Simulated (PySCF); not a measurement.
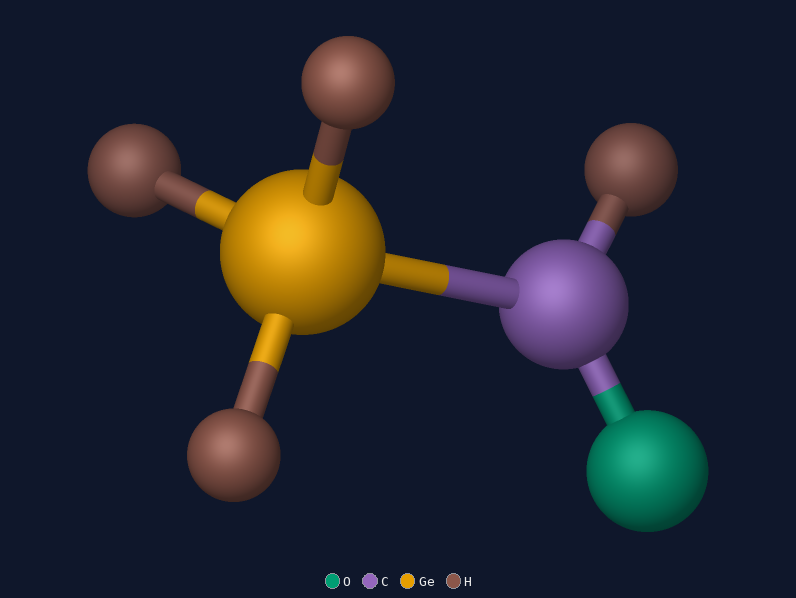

The geometry was computed by an optimisation with PBE0-D4/def2-TZVP. No frequency run is at hand to confirm it as a minimum. Level of theory: RKS B3LYP-D4/def2-TZVPP, density fitting (PySCF 2.14.0).

Computed properties:

The species is CH₄GeO (`O=[CH][GeH3]`).
- dispersion correction: −16.0 kJ/mol

Run time: the B3LYP-D4/def2-TZVPP run behind this (7 atoms in its input) took 18 s on 2 threads of virtual AMD Turin. The host was shared with other jobs.
